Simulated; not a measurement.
# CH3BO: interaction energy of a dimer with the counterpoise correction, by script

Aim: the interaction energy of a dimer with the counterpoise correction, for CH3BO, run from a script. SMILES: B1CO1.

All numbers are computed with an electronic-structure code through its Python package. Level of theory: Hartree-Fock/cc-pVDZ.

## (1) The system

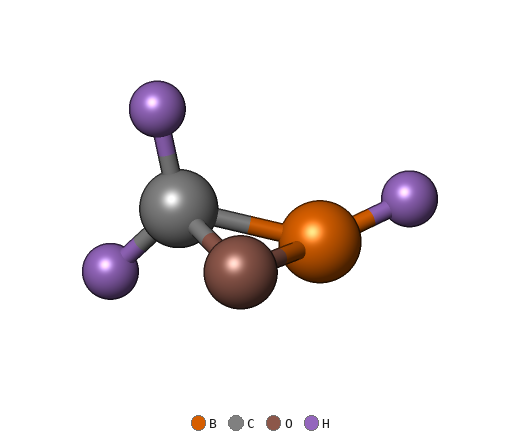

The starting structure, viewed from a chosen angle; boron orange, carbon grey, oxygen brown, hydrogen purple.

No structure file is read: the coordinates are typed or built in the script.

## (2) The code

File dimer_ch3bo.py:

```python
# -*- coding: utf-8 -*-
"""Interaction energy of two CH3BO molecules, with the counterpoise correction."""

import dft as az

FIRST = [
    ("B", (-0.6535, -0.3693, -0.5656)),
    ("C", (0.5117, 0.2123, 0.2563)),
    ("O", (-0.5602, 1.0568, -0.0313)),
    ("H", (-1.2686, -1.3037, -0.6457)),
    ("H", (1.4278, 0.4668, -0.3391)),
    ("H", (0.5429, -0.0627, 1.3253)),
]
SECOND = [
    ("B", (-3.5332, -0.0786, 1.9111)),
    ("C", (-4.5312, 0.1274, 0.7566)),
    ("O", (-4.9736, -0.5803, 1.8739)),
    ("H", (-2.7494, 0.4845, 2.4825)),
    ("H", (-4.3673, -0.5368, -0.1325)),
    ("H", (-5.0027, 1.1235, 0.6879)),
]

def energy(atoms, ghosts=()):
    molecule = az.Crystal.molecule()
    for symbol, xyz in atoms:
        molecule = molecule.atom(symbol, xyz)
    calc = (
        molecule.calculation()
        .basis(gaussian="cc-pVDZ")
        .functional("HF")
    )
    deck = calc.input()
    if ghosts:
        deck = deck.set(az.key.basis.gaussian.ghost_atoms, [{"symbol": s, "position_ang": list(xyz)} for s, xyz in ghosts])
    return az.Session.from_dict(deck).plan().execute().report["free_energy_ev"]


def main():
    # monomers in their own basis and in the basis of the dimer
    both = energy(FIRST + SECOND)
    alone = energy(FIRST) + energy(SECOND)
    ghosted = energy(FIRST, SECOND) + energy(SECOND, FIRST)
    print(f"dimer {both:.6f} eV")
    print(f"interaction, uncorrected   {96.485332 * (both - alone):8.3f} kJ/mol")
    print(f"interaction, counterpoise  {96.485332 * (both - ghosted):8.3f} kJ/mol")
    print(f"basis-set superposition    {96.485332 * (alone - ghosted):8.3f} kJ/mol")


if __name__ == "__main__":
    main()
```

## (3) The input behind the calls

The package turns the script's settings into the engine's input (first run):

```yaml
crystal:
  periodic: [false, false, false]
  atoms:
    - { symbol: B, position_ang: [-0.6535, -0.3693, -0.5656] }
    - { symbol: C, position_ang: [0.5117, 0.2123, 0.2563] }
    - { symbol: O, position_ang: [-0.5602, 1.0568, -0.0313] }
    - { symbol: H, position_ang: [-1.2686, -1.3037, -0.6457] }
    - { symbol: H, position_ang: [1.4278, 0.4668, -0.3391] }
    - { symbol: H, position_ang: [0.5429, -0.0627, 1.3253] }
    - { symbol: B, position_ang: [-3.5332, -0.0786, 1.9111] }
    - { symbol: C, position_ang: [-4.5312, 0.1274, 0.7566] }
    - { symbol: O, position_ang: [-4.9736, -0.5803, 1.8739] }
    - { symbol: H, position_ang: [-2.7494, 0.4845, 2.4825] }
    - { symbol: H, position_ang: [-4.3673, -0.5368, -0.1325] }
    - { symbol: H, position_ang: [-5.0027, 1.1235, 0.6879] }
basis:
  gaussian:
    orbitals: cc-pVDZ
hamiltonian:
  xc: hf
```

## (4) Running it

The run is started by

```bash
python dimer_ch3bo.py
```

The log of the run:

```text
dimer -7569.868366 eV
interaction, uncorrected      0.546 kJ/mol
interaction, counterpoise     2.983 kJ/mol
basis-set superposition       2.437 kJ/mol
```

Wall time 3.2 s (1 thread of Arm Neoverse V1, shared host); peak memory 0.25 GiB.

## (5) What changed from run to run

The engine's inputs for some of the other runs:

Run 3, against run 1:

```diff
@@ -4,6 +3,0 @@
-    - { symbol: B, position_ang: [-0.6535, -0.3693, -0.5656] }
-    - { symbol: C, position_ang: [0.5117, 0.2123, 0.2563] }
-    - { symbol: O, position_ang: [-0.5602, 1.0568, -0.0313] }
-    - { symbol: H, position_ang: [-1.2686, -1.3037, -0.6457] }
-    - { symbol: H, position_ang: [1.4278, 0.4668, -0.3391] }
-    - { symbol: H, position_ang: [0.5429, -0.0627, 1.3253] }
```

Run 4, against run 1:

```diff
@@ -10,6 +9,0 @@
-    - { symbol: B, position_ang: [-3.5332, -0.0786, 1.9111] }
-    - { symbol: C, position_ang: [-4.5312, 0.1274, 0.7566] }
-    - { symbol: O, position_ang: [-4.9736, -0.5803, 1.8739] }
-    - { symbol: H, position_ang: [-2.7494, 0.4845, 2.4825] }
-    - { symbol: H, position_ang: [-4.3673, -0.5368, -0.1325] }
-    - { symbol: H, position_ang: [-5.0027, 1.1235, 0.6879] }
@@ -18,0 +13,7 @@
+    ghost_atoms:
+      - { symbol: B, position_ang: [-3.5332, -0.0786, 1.9111] }
+      - { symbol: C, position_ang: [-4.5312, 0.1274, 0.7566] }
+      - { symbol: O, position_ang: [-4.9736, -0.5803, 1.8739] }
+      - { symbol: H, position_ang: [-2.7494, 0.4845, 2.4825] }
+      - { symbol: H, position_ang: [-4.3673, -0.5368, -0.1325] }
+      - { symbol: H, position_ang: [-5.0027, 1.1235, 0.6879] }
```

Run 5, against run 1:

```diff
@@ -4,6 +3,0 @@
-    - { symbol: B, position_ang: [-0.6535, -0.3693, -0.5656] }
-    - { symbol: C, position_ang: [0.5117, 0.2123, 0.2563] }
-    - { symbol: O, position_ang: [-0.5602, 1.0568, -0.0313] }
-    - { symbol: H, position_ang: [-1.2686, -1.3037, -0.6457] }
-    - { symbol: H, position_ang: [1.4278, 0.4668, -0.3391] }
-    - { symbol: H, position_ang: [0.5429, -0.0627, 1.3253] }
@@ -18,0 +13,7 @@
+    ghost_atoms:
+      - { symbol: B, position_ang: [-0.6535, -0.3693, -0.5656] }
+      - { symbol: C, position_ang: [0.5117, 0.2123, 0.2563] }
+      - { symbol: O, position_ang: [-0.5602, 1.0568, -0.0313] }
+      - { symbol: H, position_ang: [-1.2686, -1.3037, -0.6457] }
+      - { symbol: H, position_ang: [1.4278, 0.4668, -0.3391] }
+      - { symbol: H, position_ang: [0.5429, -0.0627, 1.3253] }
```

## (6) The runs side by side

One row for each of the 5 runs:

```tsv
run	system	ghost atoms	energy (eV)	SCF cycles	CPU time (s)
1	C2H6B2O2	not set	-7569.8684	13	1.1
2	CH3BO	not set	-3784.9369	11	0.24
3	CH3BO	not set	-3784.9372	11	0.24
4	CH3BO	a list of 6	-3784.9515	12	0.58
5	CH3BO	a list of 6	-3784.9478	12	0.59
```

Totals carry meaning only in balanced differences at one level of theory.

## (7) Results

| quantity | value |
| --- | --- |
| interaction energy, uncorrected | 0.546 kJ/mol |
| interaction energy, counterpoise | 2.983 kJ/mol |
| runs compared | 5 |

In words: The pair is unbound at this geometry and level. Uncorrected it is 0.546 kJ/mol, with the counterpoise correction 2.983 kJ/mol; the difference, 2.437 kJ/mol, is the superposition error. In this basis both values are repulsive. Reading the output:
- The dimer is a generated trial pose of unrelaxed monomers, not a minimum, so the figure is no binding energy, and the basis set is small.
- This level lacks the dispersion part of the attraction (electrostatics and induction are there), which can decide the sign where the interaction is weak.
